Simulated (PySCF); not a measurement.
# C3H9Cl3Si2 (SMILES C[Si](C)(Cl)[Si](C)(Cl)Cl): what the fields show

The calculation's input:

```
{"job": {"kind": "uv", "xc": "PBE0", "basis": "def2-SVPD", "dynamic": true, "nstates": 6, "ntriplets": 0}, "charge": 0, "multiplicity": 1}
C     -1.433355     1.596130    -0.147234
Si    -0.864131    -0.140059     0.247642
C     -1.870181    -1.452989    -0.615490
Cl    -0.992952    -0.423581     2.319484
Si     1.396522    -0.406234    -0.261492
C      2.616857     0.461683     0.840194
Cl     1.617212     0.291293    -2.216282
Cl     1.828430    -2.439784    -0.259737
H     -0.861349     2.339491     0.427815
H     -2.500457     1.719810     0.094339
H     -1.287081     1.799210    -1.219863
H     -1.788792    -1.320368    -1.706197
H     -1.491127    -2.453359    -0.360354
H     -2.931394    -1.389470    -0.330107
H      2.440154     1.547945     0.819336
H      3.648102     0.262404     0.513042
H      2.490558     0.103039     1.873205
```

Run with:

```sh
OMP_NUM_THREADS=1 python probes_run.py task.json out
```

Geometry: PBE0-D3(BJ)/def2-SVP.

Theory: PBE0/def2-SVPD, SCF density, gas phase (PySCF).

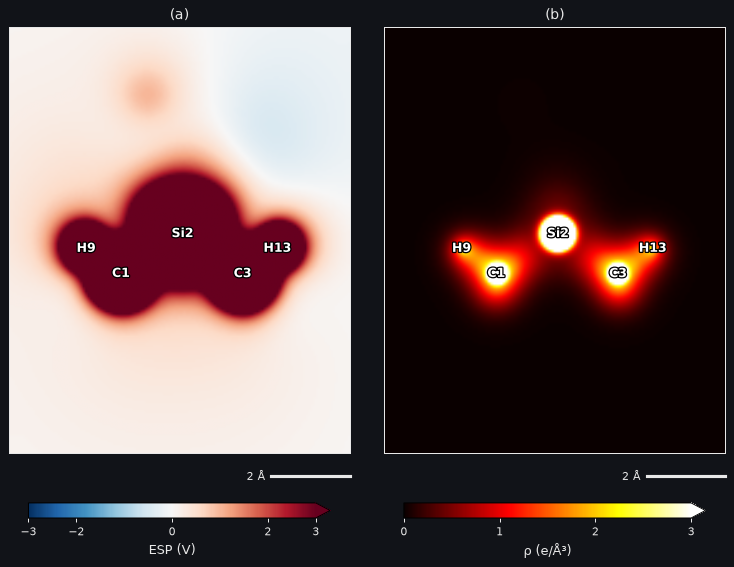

Figure 1. (a) molecular electrostatic potential; (b) total electron density on the plane of atoms Si2, C1 and H9.

**Read the bonding off the picture.**

Atoms in the plane: C, Si and H.
C–Si (1.87 Å): ρ at the midpoint is about 0.97 e/Å³.
C–H (1.10 Å): ρ is about 1.9 e/Å³ halfway.
In this plane, outside the dense part of the molecule, the potential is most negative (−0.5 V) near Cl8, which lies off the plane.

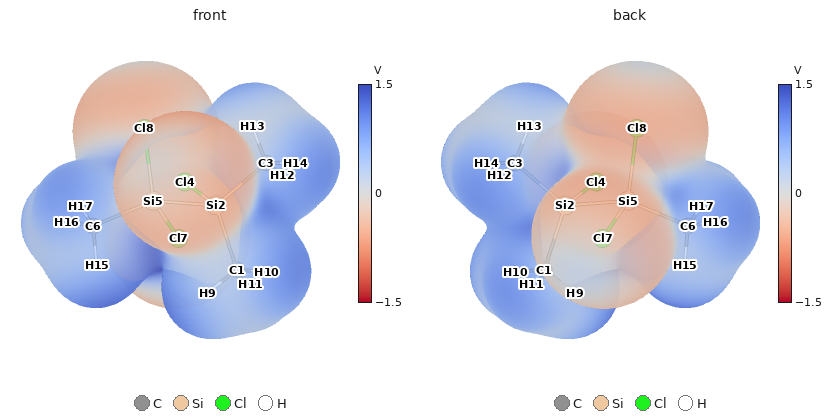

Figure 2. The electrostatic potential painted on the density surface at 0.002 e/bohr³, seen from the front and from behind; the colour scale runs from red (negative) to blue (positive).

**Describe the electrostatic potential map.**

The most negative region (about −0.6 V, or −14 kcal/mol for a unit charge) lies over Cl4, Cl7 and Cl8, the most positive (about +1.3 V, or +30 kcal/mol for a unit charge) over Si2 and Si5.

**What dipole moment does the calculation give?**

Its dipole moment is 1.88 D.

Cost: the TDDFT PBE0/def2-SVPD run behind this (17 atoms in its input) took 61 s of wall time on one thread of Intel Xeon 6975P-C, with a peak memory of 1.1 GiB. The host was shared with other jobs, which can slow a run.
